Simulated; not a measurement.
## Geometry relaxation, with input and output: CH6BBr

CH6BBr, computed with RKS PBE-D4/def2-SVP.

The input holds or restrains some coordinates. It belongs to a series of runs on one base structure; here: pulled along the bonds that form and break, towards end B.

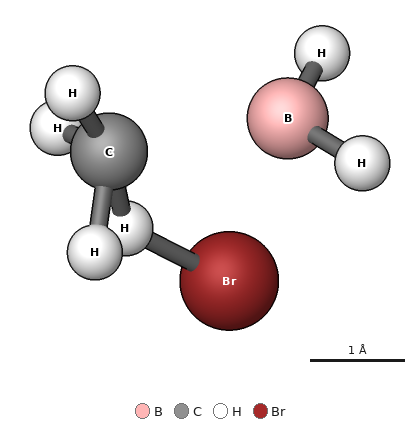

**Figure 1.** The structure as given in the input (ball-and-stick view, seen at a tilt). Bond lengths as drawn: Br–H 1.51 Å, B–H 1.19 Å and C–H 1.11 to 1.18 Å.

The input:
```yaml
crystal:
  periodic: [false, false, false]
  atoms:
    - { symbol: B, position_ang: [0.0, 0.0, 0.0] }
    - { symbol: C, position_ang: [0.0, 0.0, 1.95] }
    - { symbol: H, position_ang: [-0.9996, -0.3092, 2.3205] }
    - { symbol: H, position_ang: [0.7676, -0.7111, 2.3205] }
    - { symbol: H, position_ang: [0.232, 1.0203, 2.3205] }
    - { symbol: H, position_ang: [1.0305, 0.0, -0.595] }
    - { symbol: H, position_ang: [-1.0305, 0.0, -0.595] }
    - { symbol: Br, position_ang: [-0.2997, -2.2003, 0.7379] }
    - { symbol: H, position_ang: [-0.1579, -1.159, 1.8229] }
basis:
  gaussian: { orbitals: def2-SVP }
hamiltonian:
  xc: pbe
  dispersion: d4
relax:
  f_tol: 0.15
  max_steps: 25
  restrain:
    - { distance: [0, 7], at: 2.04, k: 30.0 }
    - { distance: [8, 1], at: 1.11, k: 30.0 }
    - { distance: [0, 1], at: 2.8, k: 30.0 }
    - { distance: [8, 7], at: 2.75, k: 30.0 }
```

Launched with:
```bash
dft run input.yaml --threads 2 --pin off --max-ram 3072MiB --backend cpu --events-out ev --progress --plain --runs-dir out
```

Output:
```
The last accepted step is kept in [file] (removed where the run ends without a failure and the disk answers)
Engine: dft, aarch64-unknown-linux-gnu
Functional definition: PBE
  parameter kappa = 0.804
  parameter beta = 0.06672455060314922
  exchange = pbe_x(kappa = kappa, mu = beta*pi^2/3)
  correlation = pbe_c(beta = beta)
1005 factors; their error is unknown
mean field evaluation 1: about -71823.3104 eV, gradient 5.2e1 eV
mean field evaluation 2: about -71812.6696 eV, gradient 7.8e1 eV
mean field evaluation 4: about -71830.4177 eV, gradient 3.7e0 eV
mean field evaluation 8: about -71830.3902 eV, gradient 1.9e-1 eV
mean field evaluation 16: about -71830.3902 eV, gradient 3.3e-5 eV
mean field -71830.39024318 eV, -2639.7181530496 hartree, gradient 3.3e-5 eV, S^2 0.000000; 0 other end points of the search recorded, 0 dependent functions left out
the calculation of the forces begins
reference -71830.39027518 eV, -2639.7181542258 hartree; 26, 26 occupied and 64, 64 virtual orbitals, 1005 factors
relax step   1: F+E_penalty+E_count = -71830.54375260 eV  Δ(F+E_penalty+E_count) = +0.000e0 eV  max|allowed force component| = 5.902e0 eV/Å  E_restraint = 35.29915005 eV  max|allowed force component, restraints' pulls added| = 3.247e1 eV/Å  Δτ_max = 0.0000 Å  (26 SCF iters, accepted)
  distance B 0 - Br 7 = 2.3400 Å
  distance H 8 - C 1 = 1.1766 Å
  distance B 0 - C 1 = 1.9500 Å
  distance H 8 - Br 7 = 1.5105 Å
these checks for a lower state are left out or cut short: starts, cluster_reference, orbital_swaps, neighbouring_geometries, increment
1005 factors; their error is unknown
mean field -71830.16621216 eV, -2639.7099200614 hartree, gradient 1.4e-5 eV, S^2 0.000000; 0 other end points of the search recorded, 0 dependent functions left out
[... from here on the field's lines of each further geometry are left out, up to the last ...]
relax step   2: F+E_penalty+E_count = -71830.31502673 eV  Δ(F+E_penalty+E_count) = +2.287e-1 eV  max|allowed force component| = 3.534e0 eV/Å  E_restraint = 19.61673557 eV  max|allowed force component, restraints' pulls added| = 2.337e1 eV/Å  Δτ_max = 0.1948 Å  (34 SCF iters, accepted)
relax step   3: F+E_penalty+E_count = -71829.63286661 eV  Δ(F+E_penalty+E_count) = +6.822e-1 eV  max|allowed force component| = 3.498e0 eV/Å  E_restraint = 7.92989287 eV  max|allowed force component, restraints' pulls added| = 1.507e1 eV/Å  Δτ_max = 0.1949 Å  (32 SCF iters, accepted)
relax step   4: F+E_penalty+E_count = -71829.49351638 eV  Δ(F+E_penalty+E_count) = +1.394e-1 eV  max|allowed force component| = 2.392e0 eV/Å  E_restraint = 1.70681642 eV  max|allowed force component, restraints' pulls added| = 7.169e0 eV/Å  Δτ_max = 0.1949 Å  (33 SCF iters, accepted)
relax step   5: F+E_penalty+E_count = -71829.48627605 eV  Δ(F+E_penalty+E_count) = +7.240e-3 eV  max|allowed force component| = 1.528e0 eV/Å  E_restraint = 0.05456018 eV  max|allowed force component, restraints' pulls added| = 1.677e0 eV/Å  Δτ_max = 0.1976 Å  (35 SCF iters, accepted)
relax step   6: F+E_penalty+E_count = -71830.20081258 eV  Δ(F+E_penalty+E_count) = -7.145e-1 eV  max|allowed force component| = 2.644e0 eV/Å  E_restraint = 0.05949814 eV  max|allowed force component, restraints' pulls added| = 2.597e0 eV/Å  Δτ_max = 0.2000 Å  (35 SCF iters, accepted)
relax step   7: F+E_penalty+E_count = -71831.62393074 eV  Δ(F+E_penalty+E_count) = -1.423e0 eV  max|allowed force component| = 3.522e0 eV/Å  E_restraint = 0.06971001 eV  max|allowed force component, restraints' pulls added| = 2.662e0 eV/Å  Δτ_max = 0.1959 Å  (34 SCF iters, accepted)
relax step   8: F+E_penalty+E_count = -71833.19275116 eV  Δ(F+E_penalty+E_count) = -1.569e0 eV  max|allowed force component| = 2.110e0 eV/Å  E_restraint = 0.07285144 eV  max|allowed force component, restraints' pulls added| = 3.316e0 eV/Å  Δτ_max = 0.1975 Å  (33 SCF iters, accepted)
relax step   9: F+E_penalty+E_count = -71834.06032034 eV  Δ(F+E_penalty+E_count) = -8.676e-1 eV  max|allowed force component| = 1.237e0 eV/Å  E_restraint = 0.06104279 eV  max|allowed force component, restraints' pulls added| = 2.337e0 eV/Å  Δτ_max = 0.1948 Å  (28 SCF iters, accepted)
relax step  10: F+E_penalty+E_count = -71834.25355740 eV  Δ(F+E_penalty+E_count) = -1.932e-1 eV  max|allowed force component| = 1.305e0 eV/Å  E_restraint = 0.03304717 eV  max|allowed force component, restraints' pulls added| = 6.594e-1 eV/Å  Δτ_max = 0.2000 Å  (27 SCF iters, accepted)
relax step  11: F+E_penalty+E_count = -71834.25560748 eV  Δ(F+E_penalty+E_count) = -2.050e-3 eV  max|allowed force component| = 1.322e0 eV/Å  E_restraint = 0.02078257 eV  max|allowed force component, restraints' pulls added| = 2.198e-1 eV/Å  Δτ_max = 0.1369 Å  (28 SCF iters, accepted)
the calculation of the forces begins
reference -71834.13736444 eV, -2639.8558572160 hartree; 26, 26 occupied and 64, 64 virtual orbitals, 1005 factors
relax step  12: F+E_penalty+E_count = -71834.26056834 eV  Δ(F+E_penalty+E_count) = -4.961e-3 eV  max|allowed force component| = 1.202e0 eV/Å  E_restraint = 0.02448199 eV  max|allowed force component, restraints' pulls added| = 4.198e-2 eV/Å  Δτ_max = 0.0162 Å  (27 SCF iters, accepted)
```

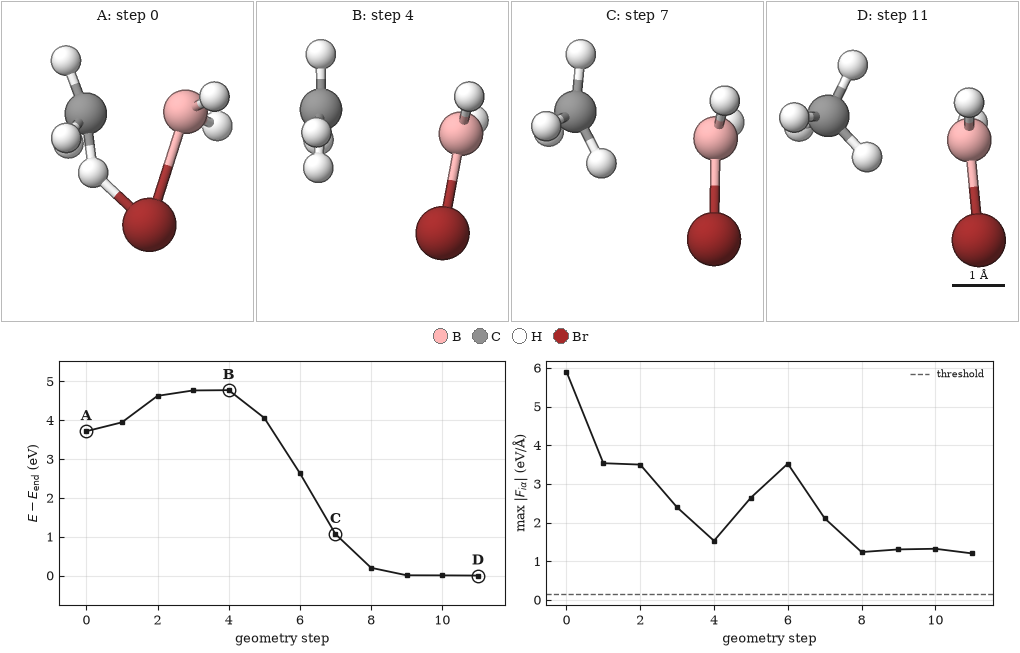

**Figure 2.** Frames of the restrained relaxation (ball-and-stick view, seen on its broad side) above the curves, on which the letters mark them (the first geometry is step 0 here and step 1 in the log).

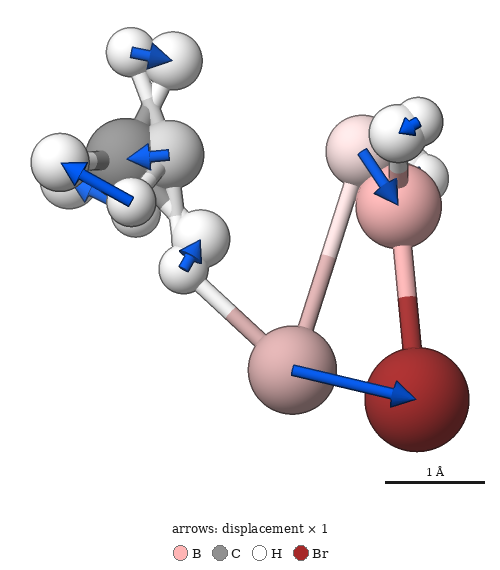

**Figure 3.** Start (faint) and end (solid) with the displacements as blue arrows, at true length (ball-and-stick view, seen on its broad side). The two geometries are laid on each other by the best rigid fit. Over 11 geometry steps the energy falls by 3.717 eV. The largest force component goes from 5.9 to 1.2 eV/Å. The atom that moves furthest after the best rigid fit is Br8 (1.30 Å). By element the largest moves are Br 1.30 Å, H 0.83 Å, B 0.67 Å, C 0.44 Å. Distances before and after: Br8–H9 1.511 → 2.754 Å, B1–Br8 2.340 → 2.000 Å, C2–H9 1.177 → 1.113 Å, B1–H6 1.190 → 1.210 Å. Bonds break: Br8–H9 (1.51 → 2.75 Å). Among the angles that change: H5–C2–H9 165.8° → 111.3°, H4–C2–H9 59.9° → 107.6°, H3–C2–H9 68.9° → 107.7°. (Atoms are counted from 1 in the order of the input.)

```
  distance B 0 - Br 7 = 2.0000 Å
  distance H 8 - C 1 = 1.1127 Å
  distance B 0 - C 1 = 2.8029 Å
  distance H 8 - Br 7 = 2.7540 Å
1005 factors; their error is unknown
mean field -71834.13733095 eV, -2639.8558559852 hartree, gradient 6.9e-6 eV, S^2 0.000000; 1 other end points of the search recorded, 0 dependent functions left out
the calculation of the forces begins
reference -71834.13736444 eV, -2639.8558572160 hartree; 26, 26 occupied and 64, 64 virtual orbitals, 1005 factors
Total energy: -71834.26060183 eV, -2639.8603861066 hartree
Atom 0 at    -0.064765    -0.552414    -0.361336 Å, force    -0.074200    -1.201518    -0.187352 eV/Å
Atom 1 at    -0.021683    -0.038257     2.393692 Å, force     0.001384     0.077530     0.132250 eV/Å
Atom 2 at    -0.952546     0.019651     2.987842 Å, force     0.005955    -0.000069    -0.002112 eV/Å
Atom 3 at     0.835126    -0.310859     3.037309 Å, force    -0.001087     0.000632    -0.000354 eV/Å
Atom 4 at     0.172183     0.932694     1.904363 Å, force    -0.003241    -0.000406     0.003539 eV/Å
Atom 5 at     1.063210    -0.115180    -0.386157 Å, force    -0.041982    -0.011673    -0.002594 eV/Å
Atom 6 at    -1.086816     0.091041    -0.405040 Å, force     0.007213     0.002434     0.002690 eV/Å
Atom 7 at    -0.252624    -2.536280    -0.531509 Å, force     0.105479     1.127567     0.013398 eV/Å
Atom 8 at    -0.149685    -0.849696     1.643137 Å, force     0.000478     0.005503     0.040535 eV/Å
Dipole moment:     0.018440     0.199457     0.194491 e Å
```

Trajectory as extended XYZ (Å, eV, eV/Å), 12 frames, from step=1 to step=12:
```
9
Properties=species:S:1:pos:R:3:forces:R:3 step=1 energy=-71830.54375
B     0.0000    0.0000    0.0000   -0.2346  -1.6989   3.2039
C     0.0000    0.0000    1.9500    0.4707   5.9024  -1.7803
H    -0.9996   -0.3092    2.3205   -0.3111   0.9029   0.3455
H     0.7676   -0.7111    2.3205    1.0875   1.0420   0.6999
H     0.2320    1.0203    2.3205    0.0322  -0.0805   0.5362
H     1.0305    0.0000   -0.5950    0.6790   0.2528   0.0947
H    -1.0305    0.0000   -0.5950   -0.6375   0.7113   0.0656
Br   -0.2997   -2.2003    0.7379   -0.4335  -3.8764  -2.9177
H    -0.1579   -1.1590    1.8229   -0.6528  -3.1556  -0.2479
9
Properties=species:S:1:pos:R:3:forces:R:3 step=2 energy=-71830.31503
B    -0.0083   -0.0818   -0.0891   -0.0471  -1.9198   3.5345
C     0.0030    0.0391    2.0655   -0.1464   2.4651  -3.2906
H    -1.0080   -0.2998    2.3300   -0.8690   0.7626   0.7547
H     0.7812   -0.7008    2.3327    1.4455   0.5374   0.9862
H     0.2363    1.0371    2.3375    0.3957   1.2325   0.9979
H     1.0415    0.0016   -0.6008    1.0051   0.2880  -0.1266
H    -1.0442    0.0057   -0.6027   -1.2208   0.8110  -0.3043
Br   -0.3106   -2.2863    0.5635    0.0912  -0.6536  -0.7014
H    -0.1484   -1.0739    1.9458   -0.6542  -3.5233  -1.8504
9
Properties=species:S:1:pos:R:3:forces:R:3 step=3 energy=-71829.63287
B    -0.0181   -0.1974   -0.1894    0.1009  -2.2307   2.9672
C     0.0021    0.0719    2.1782   -0.3364   0.5904  -2.8952
H    -1.0231   -0.2911    2.3424   -1.0775   0.7606   0.8350
H     0.8001   -0.6971    2.3460    1.4647   0.5190   0.9533
H     0.2435    1.0620    2.3512    0.6687   2.1919   0.9083
H     1.0556    0.0054   -0.6041    0.9601   0.3241  -0.1502
H    -1.0639    0.0168   -0.6096   -1.4179   0.9664  -0.4403
Br   -0.3132   -2.3370    0.3752    0.2976   0.3766  -0.3575
H    -0.1405   -0.9929    2.0922   -0.6601  -3.4984  -1.8206
9
Properties=species:S:1:pos:R:3:forces:R:3 step=4 energy=-71829.49352
B    -0.0266   -0.3324   -0.2864   -0.0789  -1.5817   1.9052
C    -0.0005    0.1051    2.2770   -0.2065  -0.1840  -1.8751
H    -1.0496   -0.2752    2.3614   -0.5822   0.8873   0.4964
H     0.8284   -0.6883    2.3647    0.8446   0.8427   0.5266
H     0.2613    1.1281    2.3659    0.3685   0.9817   0.4542
H     1.0710    0.0111   -0.6036    0.3471   0.0827  -0.0250
H    -1.0899    0.0390   -0.6152   -0.6595   0.7381  -0.2270
Br   -0.3086   -2.3738    0.1839    0.3643   0.6254  -0.2251
H    -0.1431   -0.9728    2.2345   -0.3975  -2.3922  -1.0302
9
Properties=species:S:1:pos:R:3:forces:R:3 step=5 energy=-71829.48628
B    -0.0532   -0.4451   -0.3931   -0.2881  -0.1330   1.3512
C    -0.0075    0.0996    2.3349   -0.8162  -0.4834  -1.3262
H    -1.0583   -0.2115    2.4199   -0.9239   0.4531   0.0980
H     0.8288   -0.6075    2.4088    1.5282  -0.3906   0.1041
H     0.2808    1.1397    2.3139    0.1322   0.2953   0.3558
H     1.0657   -0.0189   -0.5966   -0.0889  -0.1142  -0.0836
H    -1.1079    0.1307   -0.6153    0.2683  -0.1008  -0.0525
Br   -0.2425   -2.4051    0.0003    0.0925   0.2999  -0.1934
H    -0.1635   -1.0412    2.4095    0.0959   0.1738  -0.2532
9
Properties=species:S:1:pos:R:3:forces:R:3 step=6 energy=-71830.20081
B    -0.0583   -0.4776   -0.4152   -0.2613  -0.4485   1.0170
C    -0.0167    0.1220    2.2801   -0.8287  -1.6702  -0.4918
H    -1.0793   -0.1537    2.6101    0.6967   0.8136   1.2494
H     0.8623   -0.5782    2.5351    0.1325   0.7849   1.7145
H     0.2753    1.1723    2.4466   -0.0111  -0.3689  -0.7220
H     1.0571   -0.0678   -0.6409    0.0259  -0.0218   0.0332
H    -1.0987    0.0993   -0.6629    0.1147  -0.0383   0.0401
Br   -0.2369   -2.4586   -0.0960    0.0857   0.4919  -0.1966
H    -0.1624   -1.0170    2.2253    0.0457   0.4572  -2.6437
9
Properties=species:S:1:pos:R:3:forces:R:3 step=7 energy=-71831.62393
B    -0.0663   -0.4977   -0.4158   -0.1178  -0.9202   0.3509
C    -0.0505    0.0971    2.2776    0.8181  -2.4832   1.4756
H    -1.0164   -0.1037    2.7590   -0.2537   0.7960   1.5822
H     0.8391   -0.5285    2.7231   -0.6479   1.3718   1.4274
H     0.2699    1.1389    2.3720    0.0600   0.0720  -1.4414
H     1.0512   -0.0759   -0.6327   -0.0544  -0.0309   0.2024
H    -1.0958    0.0952   -0.6570    0.0321  -0.0214   0.1692
Br   -0.2323   -2.4952   -0.1929    0.0895   0.8256  -0.2440
H    -0.1566   -0.9895    2.0490    0.0741   0.3905  -3.5222
9
Properties=species:S:1:pos:R:3:forces:R:3 step=8 energy=-71833.19275
B    -0.0714   -0.5289   -0.3866   -0.0688  -1.0308  -0.4447
C    -0.0214    0.0546    2.3499    0.1698  -2.1100   1.8828
H    -0.9918   -0.0598    2.9004    0.5326   0.6344   0.5789
H     0.8293   -0.4770    2.8991   -0.5876   1.0937   0.5880
H     0.2550    1.1382    2.2242   -0.2668  -1.0095  -1.1804
H     1.0411   -0.0857   -0.6016   -0.0735  -0.0677   0.3668
H    -1.0906    0.0909   -0.6294    0.0548  -0.1100   0.3696
Br   -0.2236   -2.5329   -0.3296    0.0659   1.0408  -0.0718
H    -0.1843   -0.9586    1.8559    0.1735   1.5591  -2.0892
9
Properties=species:S:1:pos:R:3:forces:R:3 step=9 energy=-71834.06032
B    -0.0706   -0.5625   -0.3728   -0.0746  -1.0558  -0.5557
C    -0.0079    0.0013    2.4096   -0.5472  -0.3933   0.0472
H    -0.9606   -0.0043    3.0013    0.4848   0.2486   0.0250
H     0.8270   -0.4109    3.0084   -0.0025   0.2384   0.1970
H     0.2322    1.0603    2.0657   -0.2756  -1.2304  -0.1701
H     1.0385   -0.0926   -0.5175   -0.0179  -0.0980   0.2711
H    -1.0879    0.0831   -0.5409    0.0330  -0.1785   0.2778
Br   -0.2090   -2.5667   -0.4591    0.0538   1.2324   0.0549
H    -0.2193   -0.8669    1.6876    0.3463   1.2367  -0.1473
9
Properties=species:S:1:pos:R:3:forces:R:3 step=10 energy=-71834.25356
B    -0.0703   -0.5729   -0.3456   -0.1031  -1.3055  -0.2179
C    -0.0195   -0.0183    2.3942   -0.0763  -0.0538  -0.0565
H    -0.9549    0.0115    2.9857    0.0350  -0.0799  -0.0618
H     0.8271   -0.3715    3.0090    0.0112  -0.0649   0.0017
H     0.2006    0.9845    1.9989    0.0329   0.1400  -0.0492
H     1.0513   -0.1391   -0.3763    0.0821   0.1163  -0.0094
H    -1.1031    0.0428   -0.3997   -0.0554   0.1189  -0.0116
Br   -0.2309   -2.5541   -0.5275    0.0765   1.0173   0.0351
H    -0.1580   -0.7423    1.5437   -0.0028   0.1115   0.3695
9
Properties=species:S:1:pos:R:3:forces:R:3 step=11 energy=-71834.25561
B    -0.0638   -0.5492   -0.3587   -0.1367  -1.3221  -0.1744
C    -0.0227   -0.0338    2.3929    0.0294  -0.0071   0.1168
H    -0.9573    0.0229    2.9798    0.0024   0.0137   0.0312
H     0.8309   -0.3256    3.0319   -0.0097   0.0230   0.0409
H     0.1837    0.9380    1.9137   -0.0035   0.0339  -0.0226
H     1.0604   -0.1154   -0.3935    0.0434   0.0488  -0.0005
H    -1.0911    0.0816   -0.3947   -0.0215   0.0533  -0.0073
Br   -0.2452   -2.5368   -0.5273    0.1050   1.1385   0.0132
H    -0.1525   -0.8411    1.6382   -0.0088   0.0181   0.0027
9
Properties=species:S:1:pos:R:3:forces:R:3 step=12 energy=-71834.26057
B    -0.0648   -0.5524   -0.3613   -0.0742  -1.2015  -0.1874
C    -0.0217   -0.0383    2.3937    0.0014   0.0775   0.1323
H    -0.9525    0.0197    2.9878    0.0060  -0.0001  -0.0021
H     0.8351   -0.3109    3.0373   -0.0011   0.0006  -0.0004
H     0.1722    0.9327    1.9044   -0.0032  -0.0004   0.0035
H     1.0632   -0.1152   -0.3862   -0.0420  -0.0117  -0.0026
H    -1.0868    0.0910   -0.4050    0.0072   0.0024   0.0027
Br   -0.2526   -2.5363   -0.5315    0.1055   1.1276   0.0134
H    -0.1497   -0.8497    1.6431    0.0005   0.0055   0.0405
```

Results in brief:

| quantity | value |
| --- | --- |
| outcome | converged under the restraints of the input |
| total energy | −71834.2606 eV |
| mean-field energy | −71834.1374 eV |
| largest force (length of the vector) at the end, held atoms and coordinates included | 1.218 eV/Å |
| hardware | 2 threads of Arm Neoverse V2, 24 GiB of memory available, shared host |
| wall time | 17 s (CPU time 33 s) |
| peak memory | 0.13 GiB |
